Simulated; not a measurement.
**Zr2N: single-point calculation**

Zr2N (slab, 6 atoms in the cell), computed with DFT PBE+D3(BJ), scalar-relativistic, plane waves, PAW, PAW set soft_1, no spin polarisation.

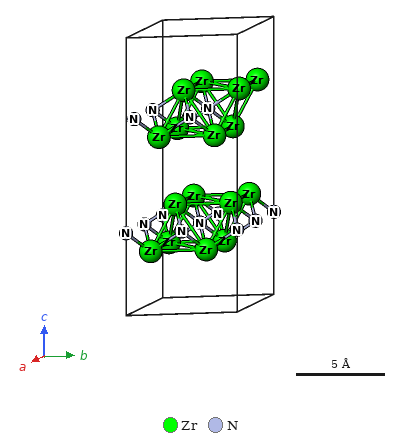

Figure 1. The structure (ball-and-stick view of the 2 × 2 repeat of the cell, with the vacuum cut short, seen slightly off an axis). An atom can appear more than once, as a periodic image. Near neighbours in the periodic cell (some may lie outside the picture): Zr has 3 N at 2.24 Å and 9 Zr at 3.11 to 3.22 Å; N has 6 Zr at 2.24 Å.

**Summary**

```tsv
quantity	value
outcome	converged
electrons treated	58
free energy	−17509.1601 eV
work function, top face	4.47 eV
work function, bottom face	4.47 eV
Fermi energy	5.208 eV
gap on the k-point mesh	none (metallic)
work function (upper face)	4.47 eV
largest force (length of the vector)	1.154 eV/Å
hardware	1 thread of Arm Neoverse V2, 24 GiB of memory available, shared host
wall time	35 s
peak memory	0.5 GiB
```

Warnings of the run: the density in the vacuum is higher than it should be, so vacuum levels may be off; the exchange-correlation potential is rough where the density is thin.

**The input**
```yaml
crystal:
  lattice:
    - [3.2174032579, 0.0, 0.0]
    - [-1.6087016289, 2.7863529556, 0.0]
    - [0.0, 0.0, 22.4910057656]
  atoms:
    - { symbol: Zr, position: [0.3333333333, 0.6666666667, 0.3110355738] }
    - { symbol: Zr, position: [0.6666666667, 0.3333333333, 0.2000799807] }
    - { symbol: "N", position: [0.0, 0.0, 0.2555577772] }
    - { symbol: Zr, position: [0.2222222222, 0.7777777778, 0.6007292829] }
    - { symbol: Zr, position: [0.5555555556, 0.4444444444, 0.4897736899] }
    - { symbol: "N", position: [-0.1111111111, 0.1111111111, 0.5452514864] }
basis:
  ecutwfc: 420
kpoints:
  mp_grid: { grid: [12, 12, 1] }
hamiltonian:
  xc: pbe
  pseudopotentials: { kind: paw, paw: { folder: soft_1 } }
  dispersion: d3bj
scf:
  occupations: { method: gaussian, width: 0.1 }
output:
  forces: true
  eigenvalues: true
  write_density: true
  write_potential: true
  elf: true
  volumetric_format: npy
efield:
  axis: 3
  dipole_correction: true
  ramp_width: 0.04
```

Launch command:
```bash
dft run input.yaml --threads 1 --pin off --max-ram 3072MiB --backend cpu --events-out ev --progress --plain --runs-dir out
```

**What the program printed**
```
Engine: dft, aarch64-unknown-linux-gnu
Pseudopotentials: kind: paw
Pseudopotential: Zr, paw, valence charge 12, recommended cutoff 420 eV (normal), [file]
Pseudopotential: N, paw, valence charge 5, recommended cutoff 420 eV (normal), [file]
Functional definition: PBE
  parameter kappa = 0.804
  parameter beta = 0.06672455060314922
  exchange = pbe_x(kappa = kappa, mu = beta*pi^2/3)
  correlation = pbe_c(beta = beta)
Crystal: 6 atoms, lattice volume = 201.628 Å³
Basis set: ecut = 420 eV, 3987 PW (Γ), exchange–correlation on 48×48×320 points (8 copies of the dense FFT grid, shifted against one another)
Bands: 35, of which v1, the nominal top of the filled ones, is band 29 counted from 1 (28 counted from 0)
Symmetry: 2 space group operations
k-points: 43 of 144 (time reversal used)
Non-local potential: Zr, projectors of the file, l = 0: 3, l = 1: 2, l = 2: 2, l = 3: 1
Non-local potential: N, projectors of the file, l = 0: 2, l = 1: 2, l = 2: 1
PAW form: soft (Blöchl's): semilocal exchange-correlation on the pseudo side does not see the compensation charge
PAW one-centre angular grid: Zr, 590 points (default); XC on 64 Gauss nodes
PAW one-centre angular grid: N, 110 points (default); XC on 64 Gauss nodes
Initial density: superposition of atomic densities (neutral atoms: chi_scale 0, normalization atom)
Initial wavefunctions: pseudopotential atomic-orbital guess
Functional: x = pbe(κ = 0.804, μ = 0.2195149727645171), c = pbe(β = 0.06672455060314922)
SCF iter   1: F=—  HF=-17516.298794 eV  |F-HF|=—  |Δ(HF+E_count)|=         —  Δρ=8.39e-2  dr2=3.87e1  ethr=3.10e-3  p=0.000 e·Å  D=8.24e-7 V/Å  ΔV_dip=-0.00 eV  dr2_dipole=2.16e-6  V_vac-E_F(+/−)=7.10/7.10 eV  ⟨swp⟩=7.1  Hψ=7219  notcnv=0
efield: sawtooth ramp at fractional position 0.8804 (placed from the atoms, in the widest stretch of the axis that holds none; the zero of the levels goes with the place), width 0.0400; the density the first Hamiltonian is built on has a dipole p = 0.000 e·Å; the dipole correction subtracts the counter field D = 8.24e-7 V/Å, which shifts the + side's vacuum level by -0.00 eV against the − side's; the planar-averaged density in the ramp window peaks in size at 2.6e-6 e/Å³
preconditioner: auto → LDOS  [metal: Δε(μ)=0.006 eV  Ē_g=6.188 eV  σ=0.100 eV  W_gap=0.03  n_scr=14 (ndim 8)  ℏωp=12.3 eV  f_vac=0.399  D(μ)=9.63/eV (n_scr^D=98)  β→1.0]
SCF iter   2: F=—  HF=-17509.186650 eV  |F-HF|=—  |Δ(HF+E_count)|=    7.11e0  Δρ=2.78e-2  dr2=1.59e0  ethr=3.10e-3  p=0.000 e·Å  D=1.09e-4 V/Å  ΔV_dip=-0.00 eV  dr2_dipole=5.06e-3  V_vac-E_F(+/−)=5.06/5.06 eV  ⟨swp⟩=4.9  Hψ=4111  notcnv=0  defer=27
SCF iter   3: F=—  HF=-17509.260832 eV  |F-HF|=—  |Δ(HF+E_count)|=   7.42e-2  Δρ=1.19e-2  dr2=3.91e-1  ethr=2.73e-3  p=-0.000 e·Å  D=-3.52e-4 V/Å  ΔV_dip=0.01 eV  dr2_dipole=2.12e-4  V_vac-E_F(+/−)=4.69/4.68 eV  ⟨swp⟩=2.9  Hψ=3111  notcnv=0  defer=25
SCF iter   4: F=—  HF=-17509.168011 eV  |F-HF|=—  |Δ(HF+E_count)|=   9.28e-2  Δρ=4.84e-3  dr2=1.11e-1  ethr=6.74e-4  p=-0.000 e·Å  D=-1.67e-4 V/Å  ΔV_dip=0.00 eV  dr2_dipole=2.92e-4  V_vac-E_F(+/−)=4.54/4.54 eV  ⟨swp⟩=3.3  Hψ=3126  notcnv=0  defer=27
SCF iter   5: F=—  HF=-17509.160551 eV  |F-HF|=—  |Δ(HF+E_count)|=   7.46e-3  Δρ=1.60e-3  dr2=2.03e-2  ethr=1.91e-4  p=-0.000 e·Å  D=-6.33e-5 V/Å  ΔV_dip=0.00 eV  dr2_dipole=4.35e-5  V_vac-E_F(+/−)=4.52/4.52 eV  ⟨swp⟩=2.4  Hψ=2413  notcnv=0  defer=27
SCF iter   6: F=—  HF=-17509.160287 eV  |F-HF|=—  |Δ(HF+E_count)|=   2.65e-4  Δρ=5.26e-4  dr2=7.93e-4  ethr=3.51e-5  p=-0.000 e·Å  D=-1.52e-5 V/Å  ΔV_dip=0.00 eV  dr2_dipole=1.57e-6  V_vac-E_F(+/−)=4.51/4.51 eV  ⟨swp⟩=2.0  Hψ=1962  notcnv=0  defer=27
SCF iter   7: F=—  HF=-17509.160233 eV  |F-HF|=—  |Δ(HF+E_count)|=   5.41e-5  Δρ=1.11e-4  dr2=8.08e-5  ethr=1.37e-6  p=0.000 e·Å  D=2.40e-6 V/Å  ΔV_dip=-0.00 eV  dr2_dipole=2.07e-8  V_vac-E_F(+/−)=4.49/4.49 eV  ⟨swp⟩=2.8  Hψ=2332  notcnv=0  defer=24
SCF iter   8: F=—  HF=-17509.160129 eV  |F-HF|=—  |Δ(HF+E_count)|=   1.03e-4  Δρ=4.22e-5  dr2=5.22e-6  ethr=1.39e-7  p=0.000 e·Å  D=9.52e-6 V/Å  ΔV_dip=-0.00 eV  dr2_dipole=1.09e-7  V_vac-E_F(+/−)=4.48/4.48 eV  ⟨swp⟩=2.0  Hψ=1942  notcnv=0  defer=24
SCF iter   9: F=—  HF=-17509.160131 eV  |F-HF|=—  |Δ(HF+E_count)|=   1.60e-6  Δρ=1.80e-5  dr2=9.79e-7  ethr=9.00e-9  p=0.000 e·Å  D=7.38e-6 V/Å  ΔV_dip=-0.00 eV  dr2_dipole=1.85e-8  V_vac-E_F(+/−)=4.47/4.47 eV  ⟨swp⟩=2.3  Hψ=2463  notcnv=0  defer=24
SCF iter  10: F=-17509.160131 eV  HF=-17509.160131 eV  |F-HF|=4.73e-10  |Δ(HF+E_count)|=   5.88e-8  Δρ=5.57e-6  dr2=7.60e-8  ethr=1.72e-10  p=0.000 e·Å  D=5.08e-6 V/Å  ΔV_dip=-0.00 eV  dr2_dipole=1.91e-9  V_vac-E_F(+/−)=4.47/4.47 eV  ⟨swp⟩=19.5  Hψ=15215  notcnv=0
WARN: efield: at this solve's end the planar-averaged density reaches 1.31e-5 e/Å³ inside the ramp window [0.8359, 0.9649] (bound 1e-5 e/Å³); the window's nearer edge stands 5.29 Å from this solve's nearest atom along the axis. Its work functions, free energy, forces, stress, dipole, levels and responses can be off, and this figure does not tell by how much. A short vacuum, a low `basis.ecutwfc` or `basis.ecutrho_ratio` and negative occupations (`scf.occupations.method`) can put density there. See the manual's quickstart, § The vacuum guard
SCF 1 converged in 10 iterations: F = -17509.160131 eV  dr2 = 7.60e-8
  greatest PAW one-centre occupation: 0.997 electrons in one spin orbital (limit 2), on the Zr atom at site 3 (counted from 0), in its partial waves of l = 0
```

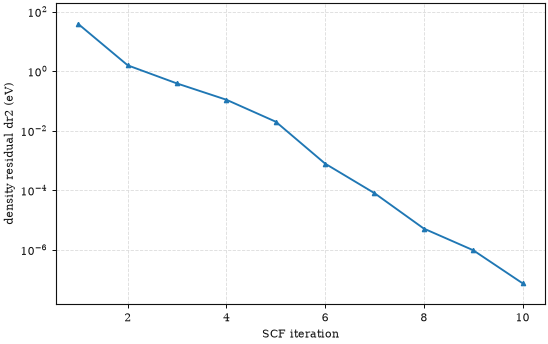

Figure 2. Convergence of the self-consistent field: density residual dr2 against the SCF iteration. The residual falls at every step.

```
WARN: The output density's exchange-correlation potential varies sharply where the density is thin. Do not read a vacuum level from v_tot or v_xc, or from such a field of the output density. On a cell that repeats whose density bears no net charge and no dipole along the vacuum's axis use v_es (v_loc + v_h of the components); under efield.dipole_correction with no amplitude use v_es + v_field, which holds any external_charges[].barrier, or the levels of the report's work_function block, which leave it out; under a non-zero efield.amplitude the vacuum is tilted and has no level; on a cell that repeats and bears such a dipole with no correction it is tilted too, and efield.dipole_correction with no amplitude gives each side of its ramp a level where efield: is served; in a cell that repeats whose density bears a net charge (total_charge, or a fill off its count) it is curved and has none; of a slab under crystal.periodic whose density bears no net charge use v_es, which has a level on each side, short of where the two are joined; of another it falls or rises all the way out and has none; of a slab beside external_charges read slab_vacuum_level instead, which it has where they leave it neutral. The grid or the basis barely resolves most such structure, and the values can differ between equally converged runs; as a rule a tighter scf.convergence.dr2_threshold does not remove it. Where the density itself ripples (under the LDA too) a higher basis.ecutwfc lessens it. The files hold the spikes' plane waves up to the density's cutoff. Files: v_tot_of_output_density and the like, and their columns of v_z.tsv (output.write_potential); v_xc_of_output_density and the like, and their columns of v_comp_z.tsv (output.write_potential_components). Measured: with its Gaussian average of σ = 0.25 Å subtracted twice, the exchange-correlation potential is over 0.1 eV at 2992 of the grid points where the equally averaged density (valence and model cores) is under 1e-3 e/Å³, and 0.762 eV at the most among them, at an averaged density of 1.1e-6 e/Å³. See output.write_potential in the manual, Limitations
SCF converged after 10 iterations
Free energy (F): -17509.160131 eV
Harris-Foulkes:  -17509.160131 eV  (|F-HF|=4.73e-10)
Internal energy: -17509.116399 eV  (E = F + TS)
E sigma→0 (E₀):  -17509.138265 eV
Entropy (-TS):   -0.043732 eV (-7.289 meV/atom)
Fermi energy:    5.207609 eV
Dipole field:    D = 0.000064 V/Å  (p = 0.000071 e·Å, saw-weighted, corrected)
Work function:   Φ+ = 4.4707 eV   Φ− = 4.4722 eV
Levels:          The Fermi level and band energies are counted from a zero that moves with the ramp; work functions are not
Vacuum region:   at the solve's end the planar-averaged density reaches 1.31e-5 e/Å³ inside the ramp window [0.8359, 0.9649] (bound 1e-5 e/Å³)
--- Per-component energies (eV) ---
  E_band       = -879.230531
  E_kinetic    = 1524.900724
  E_local      = -31493.886101  (includes V_loc(G=0)·N_el)
  E_nonlocal   = 367.430364
  E_hartree    = 15011.259861
  E_xc         = -738.627407
  E_vxc        = -883.292504  (∫ρ·V_xc dr)
  E_paw        = -12110.886485  (= ΣΔE_a)
  E_vpaw       = -416.894965  (= ΣTr[D̂ρ^β])
  E_aug_tail   = 0.001607  (compensation charges beyond the density's cutoff)
  E_efield     = 0.000000  (sawtooth field / dipole correction)
  E_vefield    = 0.000000  (∫n·V_field dr)
  E_ewald      = 9932.593516
  E_disp       = -1.902478  (pairwise vdW)
  E_smearing   = -0.043732  (= −TS)
  E_closure    = -0.000000  (closes the sum)
  Σ components = -17509.160131   (vs F -17509.160131, Δ=0.00e0)
--- Forces (eV/Å), atoms counted from 1 ---
  atom   1  Zr     0.00371415    -0.00214437     1.15422893
  atom   2  Zr    -0.01839850     0.01062238    -0.07730728
  atom   3  N      0.01625426    -0.00938440     0.02009564
  atom   4  Zr     0.01839848    -0.01062237     0.07719882
  atom   5  Zr    -0.00371357     0.00214403    -1.15414735
  atom   6  N     -0.01625588     0.00938534    -0.02011207
  max |Σ_I F_I| component: 4.33e-5 eV/Å
--- Band table (eV; the first three rows and the last of 43) ---
  k-point 0: bands = ["-44.0146", "-44.0141", "-43.8890", "-43.8887", "-22.6366", "-22.6282", "-21.8198", "-21.8098", "-21.6608", "-21.6607", "-21.6516", "-21.6511", "-21.5593", "-21.5592", "-21.5577", "-21.5576", "-10.1152", "-10.1092", "-1.3670", "-1.3324", "0.2291", "0.2295", "0.2303", "0.2322", "2.7433", "3.7039", "4.1353", "5.0273", "5.1026", "5.6824", "5.6913", "5.6965", "5.6998", "6.7863", "6.9650"]
  k-point 1: bands = ["-44.0066", "-44.0061", "-43.8842", "-43.8839", "-22.6214", "-22.6133", "-21.8352", "-21.8259", "-21.7048", "-21.7044", "-21.6722", "-21.6718", "-21.6087", "-21.6083", "-21.5640", "-21.5639", "-10.0841", "-10.0788", "-1.2176", "-1.1855", "0.0575", "0.0769", "0.2513", "0.2522", "2.9246", "3.8809", "4.1627", "5.0375", "5.1499", "5.2331", "5.2599", "5.8362", "5.8451", "6.4410", "6.8253"]
  k-point 2: bands = ["-43.9843", "-43.9838", "-43.8712", "-43.8710", "-22.5826", "-22.5758", "-21.9352", "-21.9299", "-21.7785", "-21.7769", "-21.7291", "-21.7260", "-21.7206", "-21.7202", "-21.5832", "-21.5831", "-10.0118", "-10.0084", "-0.8530", "-0.8257", "-0.2600", "-0.2217", "0.2976", "0.2988", "3.2399", "4.0986", "4.1910", "4.5195", "4.5378", "5.1084", "5.4794", "6.2336", "6.2461", "6.2565", "6.6298"]
  k-point 42: bands = ["-43.8850", "-43.8848", "-43.8243", "-43.8243", "-22.6507", "-22.6490", "-22.4562", "-22.4524", "-22.0246", "-22.0233", "-21.9017", "-21.9009", "-21.8492", "-21.8443", "-21.6814", "-21.6810", "-9.8943", "-9.8930", "-1.0633", "-1.0398", "0.1641", "0.1672", "0.3014", "0.3064", "2.7295", "2.7535", "5.1027", "5.4294", "5.5693", "5.6169", "6.7292", "6.8286", "7.4647", "7.6286", "7.8568"]
```

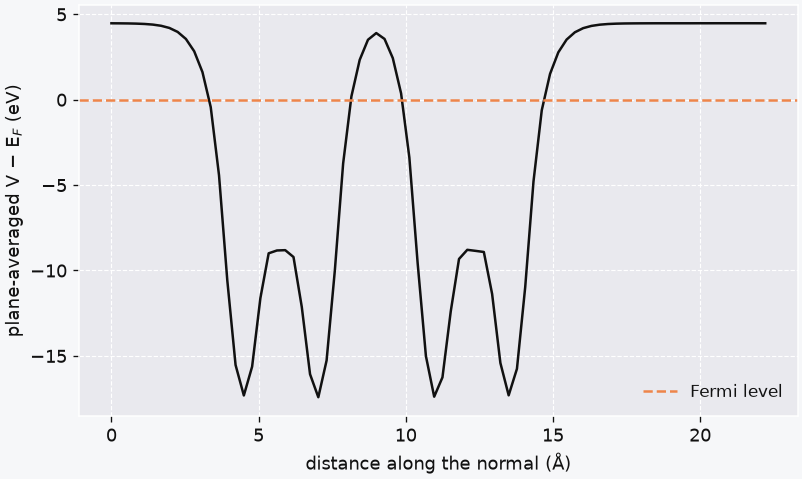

Figure 3. Plane average of the electrostatic potential energy of an electron across the cell, from the Fermi level. The vacuum level lies 4.47 eV above the Fermi level.

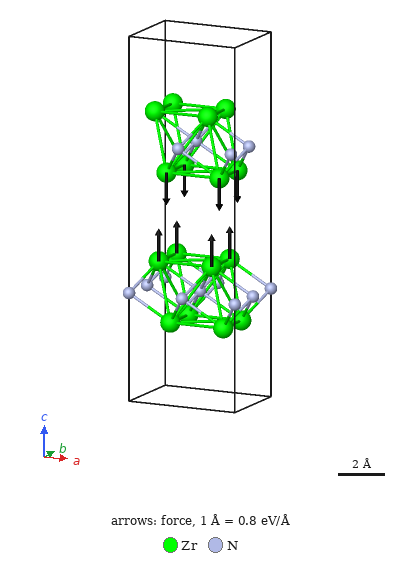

Figure 4. Forces on the atoms as black arrows (ball-and-stick view of the 2 × 2 repeat of the cell, with the vacuum cut short, seen slightly off an axis); the smallest are left out. The largest act on Zr1, Zr5 (1.15 eV/Å). Atoms are counted from 1 in the order of the input and aren't labelled in the picture. The geometry is not a stationary point of this energy.

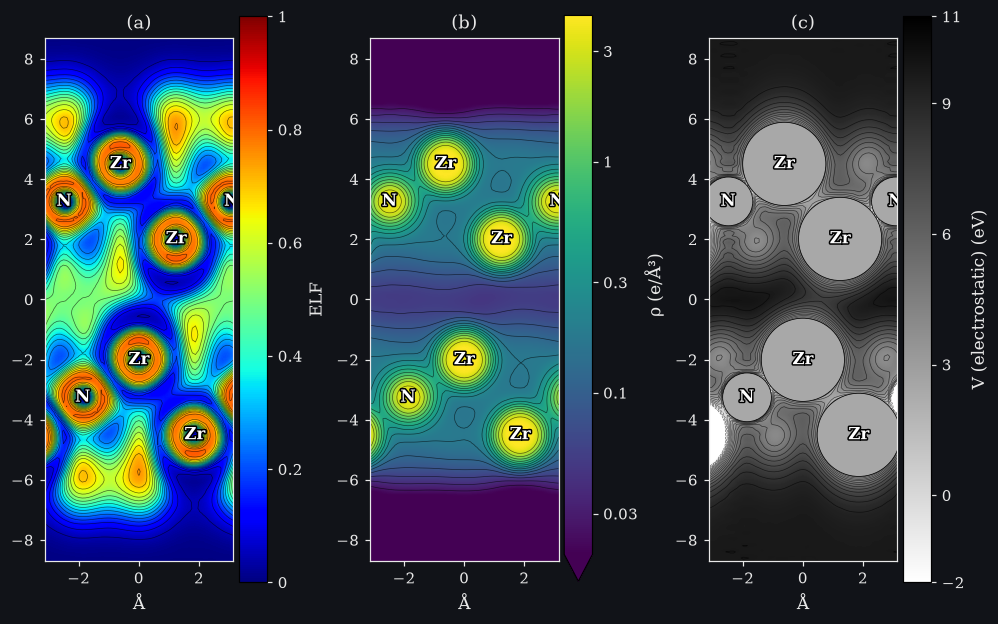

Figure 5. (a) electron localisation function; (b) valence charge density (pseudo); (c) electrostatic potential (local pseudopotential plus Hartree) felt by an electron on the (110) plane of the calculation cell, a cut from vacuum to vacuum. Grey discs, where drawn, cover atomic cores. Atoms in the plane: Zr and N. Zr–N (2.24 Å): ρ is about 0.52 e/Å³ halfway; the ELF peaks at about 0.80 in the valence shell of N, 0.6 Å from its nucleus, and drops to about 0.20 between the two atoms (no shared pair; the contact is polar). Zr–Zr (3.11 Å): ρ at the midpoint is about 0.19 e/Å³; the ELF is about 0.15 at the midpoint; no shared electron pair. The density dies away to nearly zero in the vacuum. The strong features right at Zr lie inside the PAW spheres (semicore, d or f shells) and say nothing about bonding. The fields are those of the smooth PAW valence density.
